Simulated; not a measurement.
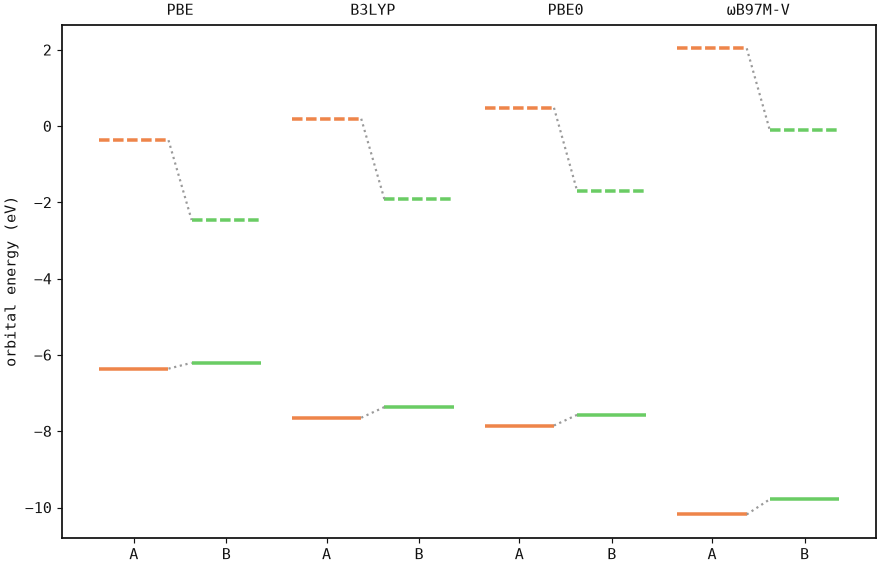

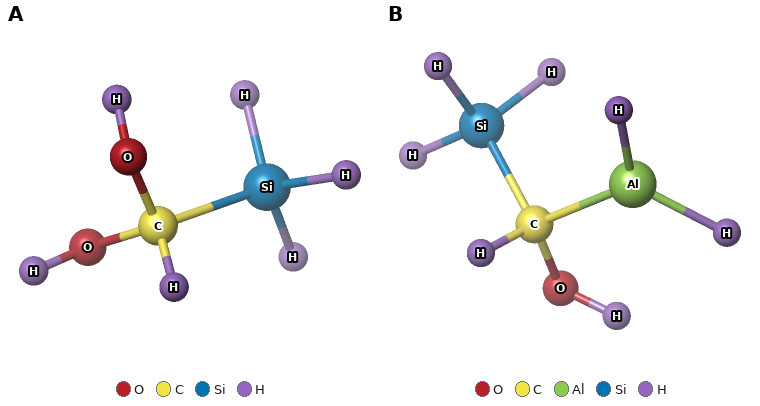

One change: A, CH₆O₂Si (SMILES OC(O)[SiH3]), becomes B, CH₇AlOSi (SMILES O[C@@H]([AlH2])[SiH3]). OH on C is replaced by AlH₂. HOMO (solid) and LUMO (dashed) computed in def2-TZVPP at PBE0-D4/def2-TZVP geometries, both minima by their frequencies, gas phase. Empty levels above zero depend strongly on the basis.

Q: What does the change do to HOMO and LUMO?

A: PBE: the HOMO rises by 0.15 eV, the LUMO falls by 2.09 eV, and the separation goes from 5.99 to 3.75 eV. B3LYP: the HOMO rises by 0.28 eV, the LUMO falls by 2.11 eV, and the separation goes from 7.84 to 5.45 eV. PBE0: the HOMO rises by 0.28 eV, the LUMO falls by 2.18 eV, and the separation goes from 8.33 to 5.87 eV. ωB97M-V: the HOMO rises by 0.40 eV, the LUMO falls by 2.15 eV, and the separation goes from 12.22 to 9.67 eV.

Q: Do the functionals agree on the effect?

A: They agree on the direction for both levels; the HOMO shift lies between 0.15 and 0.40 eV and the LUMO shift between −2.18 and −2.09 eV, while the separations themselves differ by up to 6.2 eV between functionals.
